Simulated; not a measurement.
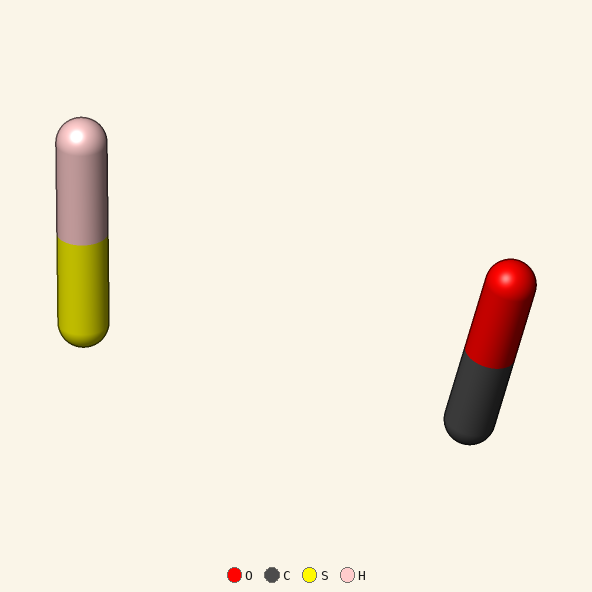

The picture comes from a calculation with the program.

Charge −1, singlet.

Identify the structure.

The species is CHOS⁻. Judged by distances it falls into 2 fragments: CO, HS. The point group is Cs. All atoms lie on one plane.

Timing: the PBE0-D4/def2-TZVPD run behind this (4 atoms in its input) took 47 s on 2 threads of Arm Neoverse V2. The host was shared, so the time is rough. The program was a development build.
